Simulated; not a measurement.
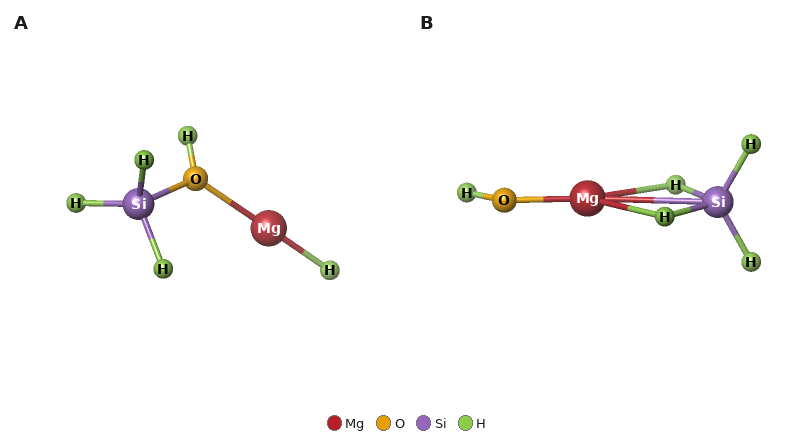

2 stationary structures of one formula. Charge +1, singlet. Geometries: PBE-D4/def2-SVP. Electronic energies: PBE-D4/def2-SVP, without zero-point energy. No frequency run is at hand to confirm each as a minimum. Each is one conformer, not always the lowest.

Which structure is the most stable?

A is lowest (Cs); B lies 0.976 eV above it.

Of two timed runs behind this (inputs of 8 atoms), the shorter took 24 s of wall time and the longer 46 s, on 2 threads of Arm Neoverse V2. The hosts were shared, so the times are rough. The program was a development build.
